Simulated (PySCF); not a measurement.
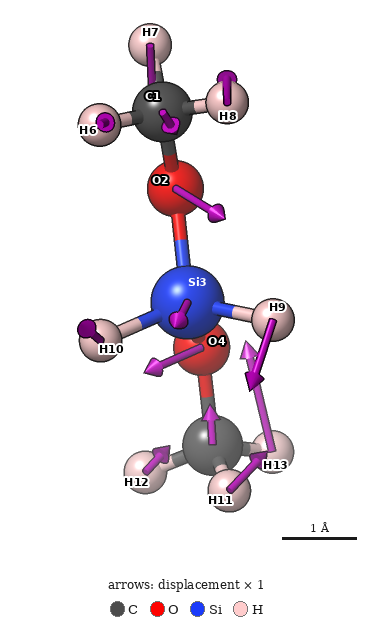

A relaxation of C₂H₈O₂Si. The starting structure is drawn; purple arrows show the displacements, at their true length. The two geometries are superimposed by the best rigid fit.

A ball-and-stick model, seen from a free direction.

The start comes from GFN2-xTB.

These are results of PySCF 2.14.0, density-fitted response routines, PBE0-D3(BJ)/def2-SVP geometry optimisation, gas phase, not measurements. 

What happened in the run?

The largest moves after the best rigid fit, 1.60 Å, are those of H atoms. By element the largest moves are H 1.60 Å, O 1.23 Å, Si 0.76 Å, C 0.58 Å. Among the contacts that change: O–Si 1.610 → 1.658 Å, H–Si 1.468 → 1.488 Å, C–H 1.091 → 1.106 Å, C–O 1.390 → 1.401 Å. Bond angles that change, for instance: O–Si–O 99.1° → 112.5°, O–Si–H 112.9° → 104.7°, O–Si–H 112.4° → 104.8°. Among other motions, groups turn about O–Si by about 115°, O–Si by about 115°, C–O by about 110°. The energy falls by 7.68 kcal/mol in 25 geometry steps. The run took 2.7 min on 1 thread of Intel(R) Xeon(R) Platinum 8259CL CPU @ 2.50GHz (shared host).
